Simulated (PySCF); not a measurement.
**NMR shielding calculation of C$_{3}$H$_{9}$FGe (charge +2)**

The run: NMR shielding calculation of C$_{3}$H$_{9}$FGe, charge +2. Method and program: GIAO KT3/pcSseg-1 NMR shielding, non-relativistic, gas phase (PySCF 2.14.0).

The run did not end well. The geometry comes from this level: GFN2-xTB, altered.

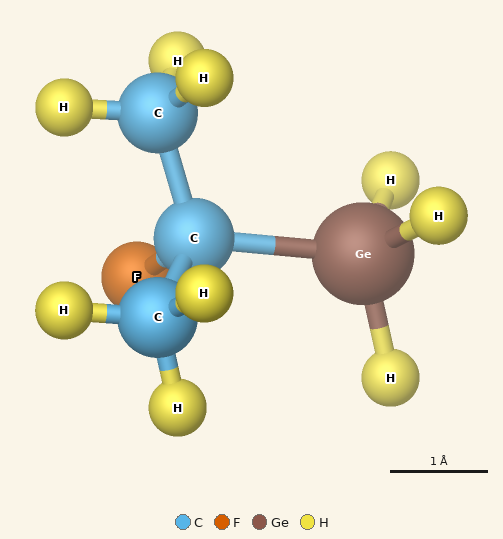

Figure 1. The input geometry (ball-and-stick view, seen at a tilt). Sticks mark near contacts. Bond lengths as drawn: C–C 1.37 Å, C–F 1.27 Å, C–Ge 1.80 Å, C–H 0.98 Å and Ge–H 1.34 to 1.35 Å.

### Input file
```
{"job": {"kind": "nmr", "xc": "KT3", "basis": "pcSseg-1", "pop": false, "scf": {"max_cycle": 63}}, "charge": 2, "multiplicity": 1}
C      0.738149    -0.700664    -0.953072
C      0.265378    -0.150318     0.203231
C      0.727779     1.119521     0.395622
F      0.692155    -0.859217     1.163499
Ge    -1.526821    -0.273536     0.355964
H      0.378763    -0.209805    -1.720211
H      0.458862    -1.637934    -1.015925
H      1.717481    -0.664799    -0.979134
H      0.442604     1.450403     1.272874
H      0.366895     1.708096    -0.298508
H      1.707088     1.141629     0.357776
H     -1.906348    -1.558472     0.253760
H     -1.916238     0.198677     1.552136
H     -2.146355     0.435992    -0.607960
```

The first line tells a small driver script what to run in PySCF; the rest is the geometry in Å.

Run as:
```bash
OMP_NUM_THREADS=1 python <driver script> task.json out
```

### The program's output
```
final grid: 106616 points
cycle   1  E = -2306.0982731889  dE =  1.890e+00  |g| = 9.960e-01  |ddm| = 3.532e+00
cycle   2  E = -2305.3335284699  dE =  7.647e-01  |g| = 1.886e+00  |ddm| = 2.627e+00
cycle   3  E = -2306.1622068636  dE = -8.287e-01  |g| = 6.724e-01  |ddm| = 2.193e+00
cycle   4  E = -2305.8479968643  dE =  3.142e-01  |g| = 7.776e-01  |ddm| = 1.865e+00
cycle   5  E = -2306.2193005787  dE = -3.713e-01  |g| = 4.370e-01  |ddm| = 1.809e+00
cycle   6  E = -2306.2739581826  dE = -5.466e-02  |g| = 1.200e-01  |ddm| = 3.590e-01
cycle   7  E = -2306.2758448488  dE = -1.887e-03  |g| = 8.453e-02  |ddm| = 2.834e-01
cycle   8  E = -2306.2605166703  dE =  1.533e-02  |g| = 1.678e-01  |ddm| = 7.990e-01
cycle   9  E = -2306.1819209386  dE =  7.860e-02  |g| = 3.993e-01  |ddm| = 1.424e+00
cycle  10  E = -2306.2777388177  dE = -9.582e-02  |g| = 6.612e-02  |ddm| = 9.356e-01
[... 43 cycles left out ...]
cycle  54  E = -2305.9080818476  dE =  8.437e-02  |g| = 1.142e+00  |ddm| = 1.842e+00
cycle  55  E = -2306.2214603958  dE = -3.134e-01  |g| = 4.073e-01  |ddm| = 1.088e+00
cycle  56  E = -2306.2396883554  dE = -1.823e-02  |g| = 3.998e-01  |ddm| = 4.411e-01
cycle  57  E = -2306.2665045629  dE = -2.682e-02  |g| = 1.996e-01  |ddm| = 3.495e-01
cycle  58  E = -2306.2711671228  dE = -4.663e-03  |g| = 1.525e-01  |ddm| = 3.867e-01
cycle  59  E = -2306.2209621729  dE =  5.020e-02  |g| = 3.057e-01  |ddm| = 1.039e+00
cycle  60  E = -2306.2682695751  dE = -4.731e-02  |g| = 1.414e-01  |ddm| = 1.194e+00
cycle  61  E = -2306.2782173230  dE = -9.948e-03  |g| = 5.533e-02  |ddm| = 5.787e-01
cycle  62  E = -2305.8671571019  dE =  4.111e-01  |g| = 7.331e-01  |ddm| = 1.807e+00
cycle  63  E = -2306.0506824528  dE = -1.835e-01  |g| = 6.080e-01  |ddm| = 6.996e-01
SCF not converged, last energy = -2306.0506824528
```

### Outcome

| quantity | value |
| --- | --- |
| outcome | not converged |
| total energy | −2306.050682 hartree |
| HOMO | −20.38 eV |
| LUMO | −20.36 eV |
| hardware | 1 CPU thread, shared host |
| wall time | 66 s |
| peak memory | 0.5 GiB |

### Diagnosis

Some settings of this run were drawn to be unusual or wrong. The run did not converge. At least one of its steps failed, so the values that rest on that step are not results. Spin–orbit coupling is left out, which matters for the heavy atoms.

Hardware: one thread of Arm Neoverse V2. The machine was shared with other jobs.
